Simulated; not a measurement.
**CH2BCl (SMILES B[C]Cl): methods side by side**

The species is CH2BCl (5 atoms), meant as a triplet with charge 0. SMILES: `B[C]Cl`. The coordinates come from a GFN2-xTB relaxation.

```xyz
5

B     0.4142    0.1394   -0.4725
C    -0.4874    0.2809    0.6847
Cl   -1.4706   -0.5831    1.6530
H     0.5757   -0.9156   -0.9698
H     0.9682    1.0784   -0.8954
```

Quantity: the energy change with the C2–Cl3 bond stretched from 1.628 to 2.442 Å, in eV. The values are calculated.

```csv
level,kind,program,value (eV),less FCI/STO-3G,CPU time (all runs)
USVWN5/STO-3G,LDA,unnamed code,2.28,+0.36,2.2 s
UB3LYP/STO-3G,global hybrid,unnamed code,2.08,+0.16,3.6 s
UBHLYP/STO-3G,global hybrid,unnamed code,2.45,+0.53,3.1 s
U-wB97M-V/STO-3G,range-separated hybrid,unnamed code,2.51,+0.59,46 s
UCAM-B3LYP/STO-3G,range-separated hybrid,unnamed code,2.41,+0.49,4.2 s
UMP2/STO-3G,perturbation theory,unnamed code,2.46,+0.54,0.43 s
UCCSD(T)/STO-3G,coupled cluster or CI,unnamed code,1.97,+0.05,0.76 s
UCCSDT(Q)/STO-3G,coupled cluster or CI,unnamed code,1.92,0.00,3.5 s
FCI/STO-3G,exact in the basis,unnamed code,1.92,0.00,2.4 min
```

FCI/STO-3G is exact within its basis and frozen core, so for wave-function methods in that basis the difference is their error; functionals converge differently with the basis, so for them it is only a difference. The first shape isn't each level's own minimum. The values span 1.92 to 2.51 eV. Spin contamination of the reference (⟨S²⟩ at least 0.1 too high) touches UMP2/STO-3G, UCCSD(T)/STO-3G, UCCSDT(Q)/STO-3G. All rows use very small basis sets, so none should be taken for the real molecule's value. Times are those of the runs behind each value, whatever else they computed, on shared processors: orders of magnitude only.

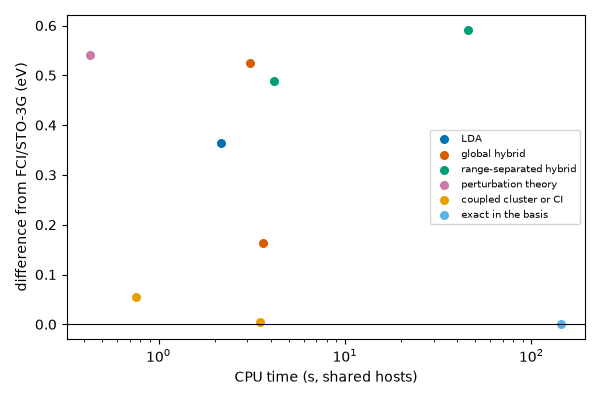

Difference from FCI/STO-3G against processor time, one point a level.

Hardware used for the timed run behind this: one thread of Arm Neoverse V2. The host was shared, and the program was a development build.
